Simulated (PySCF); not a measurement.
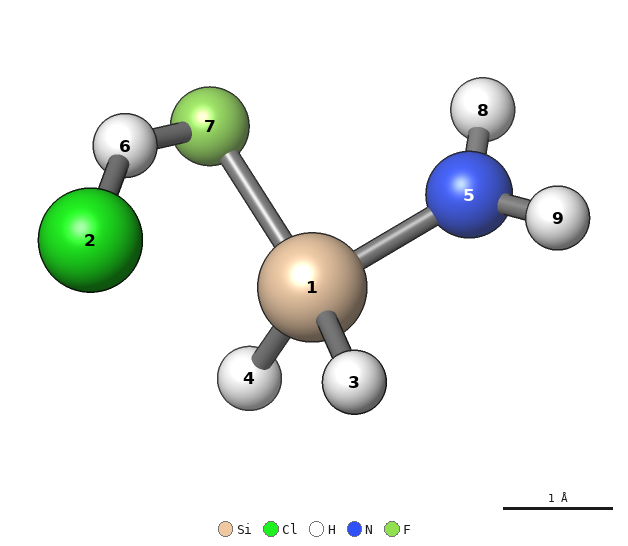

Orthographic view with a scale bar. The geometry was computed by a saddle-point search with PBE0-D4/def2-TZVP.

Give an XYZ file in the frame of the picture: x to the right, y up, z towards the viewer, origin at the mean of the atomic positions.

```xyz
9
ClFH5NSi
Si  -0.04  -0.52  -0.03
Cl  -2.08  -0.08   1.35
H    0.35  -1.39   1.11
H   -0.62  -1.35  -1.09
N    1.40   0.34  -0.24
H   -1.76   0.79   0.15
F   -0.98   0.97  -0.69
H    1.53   1.12  -0.86
H    2.21   0.12   0.31
```

Cost: the run behind this (9 atoms in its input) needed 2.1 min on 4 threads of AMD EPYC 7B13. The host was shared with other jobs, which can slow a run.
